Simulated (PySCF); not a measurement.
**Solver options tried on SI**

The same problem is solved with other solver options, one edit a run.

Method: method and basis as typed in the scripts; program: PySCF 2.14.0.

4 further runs of the same task are left out: 1 for a known fault of the program, 3 that didn't finish.

**1. The system as given**

SI: 2 atoms, charge 0, spin multiplicity 2.

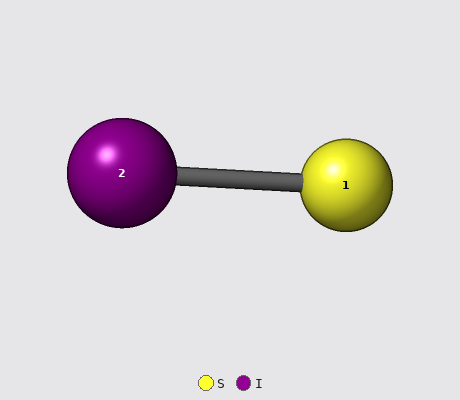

As it starts; sulfur yellow, iodine purple; atoms are numbered from 1 in the order of the file.

**2. The base run**

File input.py:

```python
from pyscf import gto, scf, mp

mol = gto.M(
    atom='S 0 0 0; I 0 0 2.41',
    basis='lanl2dz',
    ecp={'S': 'lanl2dz', 'I': 'lanl2dz'},
    charge=0,
    spin=1,
    verbose=4,
)
mf = scf.UHF(mol)
mf.kernel()
mp.MP2(mf).kernel()
mf.dip_moment()
print('orbital energies (hartree):', [e[max(0, n-3):n+3].round(4) for e, n in zip(mf.mo_energy, mol.nelec)])
```

On the command line:

```console
OMP_NUM_THREADS=1 python input.py
```

The log of this run is left out.

In short: E(SCF) = -21.020480 Eh, 12 cycles, E(MP2) − E(SCF) = -0.04866 Eh, ⟨S²⟩ = 0.797, μ = 0.52 D (of the SCF density).

The bond length is a typed value, not an optimised one.

**3. DIIS space 4**

Run 1 changes DIIS space: default → 4.

Edit input.py of step 2 so:

```diff
@@ -11,2 +11,3 @@
 mf = scf.UHF(mol)
+mf.diis_space = 4
 mf.kernel()
```

On the command line:

```console
OMP_NUM_THREADS=1 python input.py
```

What it wrote:

```text
PySCF version 2.14.0

[INPUT] verbose = 4
[INPUT] num. atoms = 2
[INPUT] num. electrons = 13
[INPUT] charge = 0
[INPUT] spin (= nelec alpha-beta = 2S) = 1
[INPUT] symmetry False subgroup None
[INPUT] Mole.unit = angstrom
[INPUT] Symbol           X                Y                Z      unit          X                Y                Z       unit  Magmom
[INPUT]  1 S      0.000000000000   0.000000000000   0.000000000000 AA    0.000000000000   0.000000000000   0.000000000000 Bohr   0.0
[INPUT]  2 I      0.000000000000   0.000000000000   2.410000000000 AA    0.000000000000   0.000000000000   4.554239960202 Bohr   0.0

nuclear repulsion = 9.2221754600166
number of shells = 8
number of NR pGTOs = 24
number of NR cGTOs = 16
basis = lanl2dz
ecp = {'S': 'lanl2dz', 'I': 'lanl2dz'}

******** <class 'pyscf.scf.uhf.UHF'> ********
method = UHF
initial guess = minao
damping factor = 0
level_shift factor = 0
DIIS = <class 'pyscf.scf.diis.CDIIS'>
diis_start_cycle = 1
diis_space = 4
diis_damp = 0
SCF conv_tol = 1e-09
SCF conv_tol_grad = None
SCF max_cycles = 50
direct_scf = True
direct_scf_tol = 1e-13
number electrons alpha = 7  beta = 6
Set gradient conv threshold to 3.16228e-05
init E= -15.8497404234208
[... the frontier-level lines of each cycle are left out ...]

cycle= 1 E= -20.9510588861113  delta_E= -5.1  |g|= 0.322  |ddm|= 3.14
cycle= 2 E= -21.0094421186916  delta_E= -0.0584  |g|=  0.1  |ddm|= 0.495
cycle= 3 E= -21.0180967059969  delta_E= -0.00865  |g|= 0.0254  |ddm|= 0.14
cycle= 4 E= -21.0192167425908  delta_E= -0.00112  |g|= 0.0108  |ddm|= 0.044
cycle= 5 E= -21.0198409847959  delta_E= -0.000624  |g|= 0.00643  |ddm|= 0.0391
cycle= 6 E= -21.0201456184612  delta_E= -0.000305  |g|= 0.00421  |ddm|= 0.0349
cycle= 7 E= -21.0202776133526  delta_E= -0.000132  |g|= 0.00333  |ddm|= 0.0221
cycle= 8 E= -21.020438037551  delta_E= -0.00016  |g|= 0.00176  |ddm|= 0.0409
cycle= 9 E= -21.0204779198231  delta_E= -3.99e-05  |g|= 0.000576  |ddm|= 0.0259
cycle= 10 E= -21.0204795384892  delta_E= -1.62e-06  |g|= 0.00017  |ddm|= 0.00508
cycle= 11 E= -21.020479594529  delta_E= -5.6e-08  |g|= 7.78e-05  |ddm|= 0.000502
cycle= 12 E= -21.0204796133557  delta_E= -1.88e-08  |g|= 4.52e-05  |ddm|= 0.000189
cycle= 13 E= -21.0204796227614  delta_E= -9.41e-09  |g|= 2.54e-05  |ddm|= 0.000169
cycle= 14 E= -21.0204796254777  delta_E= -2.72e-09  |g|= 2.05e-05  |ddm|= 7.75e-05
cycle= 15 E= -21.0204796280852  delta_E= -2.61e-09  |g|= 1.62e-05  |ddm|= 8.93e-05
cycle= 16 E= -21.0204796316163  delta_E= -3.53e-09  |g|= 7.79e-06  |ddm|= 0.000194
cycle= 17 E= -21.0204796323123  delta_E= -6.96e-10  |g|= 2.85e-06  |ddm|= 0.000101
Extra cycle  E= -21.020479632329  delta_E= -1.68e-11  |g|= 1.83e-06  |ddm|= 5.37e-06
converged SCF energy = -21.020479632329  <S^2> = 0.79705732  2S+1 = 2.0465164

******** <class 'pyscf.mp.ump2.UMP2'> ********
nocc = (np.int64(7), np.int64(6)), nmo = (16, 16)
E(UMP2) = -21.069144087416  E_corr = -0.0486644550869967
E(SCS-UMP2) = -21.0708133329474  E_corr = -0.0503337006183791
E_corr(same-spin) = -0.00930420633001956
E_corr(oppo-spin) = -0.0393602487569771
Dipole moment(X, Y, Z, Debye):  0.00000,  0.00000,  0.52050
orbital energies (hartree): [array([-0.4697, -0.39  , -0.3718, -0.0046,  0.5116,  0.5217]), array([-0.4514, -0.4111, -0.3578, -0.0211,  0.0186,  0.5049])]
```

Wall time 0.61 s (1 thread of Arm Neoverse V2, shared host); peak memory 0.14 GiB.

Result: E(SCF) = -21.020480 Eh (no change), 17 cycles, E(MP2) − E(SCF) = -0.04866 Eh, ⟨S²⟩ = 0.797, μ = 0.52 D (of the SCF density).

**4. Damping 0.5**

Run 2 changes damping: none → 0.5.

Edit input.py of step 2 so:

```diff
@@ -11,2 +11,4 @@
 mf = scf.UHF(mol)
+mf.damp = 0.5
+mf.diis_start_cycle = 8
 mf.kernel()
```

On the command line:

```console
OMP_NUM_THREADS=1 python input.py
```

What it wrote:

```text
[... 23 set-up lines left out, the same as in an earlier log ...]
damping factor = 0.5
[... 2 set-up lines left out, the same as in an earlier log ...]
diis_start_cycle = 8
diis_space = 8
[... 8 set-up lines left out, the same as in an earlier log ...]
init E= -15.8497404234208
[... the frontier-level lines of each cycle are left out ...]

cycle= 1 E= -20.9510588861113  delta_E= -5.1  |g|= 0.322  |ddm|= 3.14
cycle= 2 E= -21.0091385253704  delta_E= -0.0581  |g|= 0.134  |ddm|= 0.291
cycle= 3 E= -21.0156879574649  delta_E= -0.00655  |g|= 0.0701  |ddm|= 0.0881
cycle= 4 E= -21.0176779084237  delta_E= -0.00199  |g|= 0.0393  |ddm|= 0.0444
cycle= 5 E= -21.0185495968956  delta_E= -0.000872  |g|= 0.0237  |ddm|= 0.0269
cycle= 6 E= -21.0190293012555  delta_E= -0.00048  |g|= 0.0158  |ddm|= 0.0187
cycle= 7 E= -21.0193345007426  delta_E= -0.000305  |g|= 0.0117  |ddm|= 0.0143
cycle= 8 E= -21.0197195491899  delta_E= -0.000385  |g|= 0.00755  |ddm|= 0.0231
cycle= 9 E= -21.0199272039517  delta_E= -0.000208  |g|= 0.00595  |ddm|= 0.0166
cycle= 10 E= -21.0202332638108  delta_E= -0.000306  |g|= 0.00365  |ddm|= 0.0393
cycle= 11 E= -21.0203600058646  delta_E= -0.000127  |g|= 0.00265  |ddm|= 0.0253
cycle= 12 E= -21.0204486376349  delta_E= -8.86e-05  |g|= 0.00148  |ddm|= 0.0281
cycle= 13 E= -21.0204794235698  delta_E= -3.08e-05  |g|= 0.000264  |ddm|= 0.0277
cycle= 14 E= -21.0204795836311  delta_E= -1.6e-07  |g|= 7.75e-05  |ddm|= 0.00183
cycle= 15 E= -21.0204796319926  delta_E= -4.84e-08  |g|= 1.2e-05  |ddm|= 0.0011
cycle= 16 E= -21.0204796323372  delta_E= -3.45e-10  |g|= 3.67e-06  |ddm|= 6.44e-05
Extra cycle  E= -21.0204796323569  delta_E= -1.97e-11  |g|= 1.45e-06  |ddm|= 6.66e-06
converged SCF energy = -21.0204796323569  <S^2> = 0.79707305  2S+1 = 2.0465317

******** <class 'pyscf.mp.ump2.UMP2'> ********
nocc = (np.int64(7), np.int64(6)), nmo = (16, 16)
E(UMP2) = -21.0691431525479  E_corr = -0.0486635201909277
E(SCS-UMP2) = -21.0708123773243  E_corr = -0.0503327449673617
E_corr(same-spin) = -0.00930401453279012
E_corr(oppo-spin) = -0.0393595056581375
Dipole moment(X, Y, Z, Debye):  0.00000,  0.00000,  0.52048
orbital energies (hartree): [array([-0.4697, -0.39  , -0.3718, -0.0046,  0.5116,  0.5217]), array([-0.4514, -0.4111, -0.3578, -0.0211,  0.0186,  0.5049])]
```

Run time: 0.62 s. Hardware: 1 thread of Arm Neoverse V2, shared host.

This run: E(SCF) = -21.020480 Eh (no change), 16 cycles, E(MP2) − E(SCF) = -0.04866 Eh, ⟨S²⟩ = 0.797, μ = 0.52 D (of the SCF density).

The script also starts DIIS later, which adds to the count of cycles.

**5. All runs together**

```
         run  E(SCF) (hartree)  from base (eV)  cycles  gap, α spin (eV)  SCF dipole (D)              after the SCF
        base        -21.020480               0      12              9.99            0.52  MP2 correlation -1.324 eV
DIIS space 4        -21.020480          0.0000      17              9.99            0.52  MP2 correlation -1.324 eV
 damping 0.5        -21.020480          0.0000      16              9.99            0.52  MP2 correlation -1.324 eV
```

Wall time on 1 thread of Arm Neoverse V2, shared host, start-up included: base 0.65 s; DIIS space 4 0.61 s; damping 0.5 0.62 s.

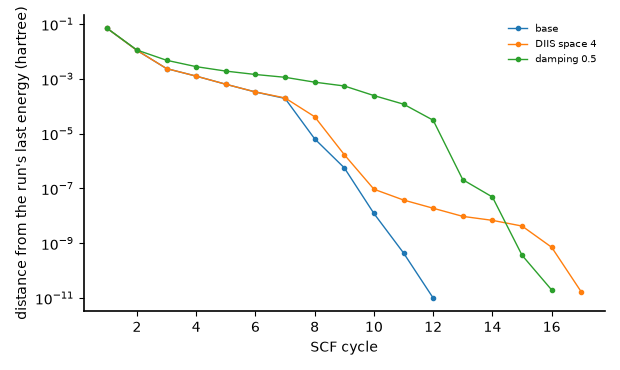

Convergence of the SCF energy, run by run.

**Reading.** No change of the SCF energy comes from DIIS space 4 or damping 0.5. The base needs 12 cycles and the run with DIIS space 4 needs 17.
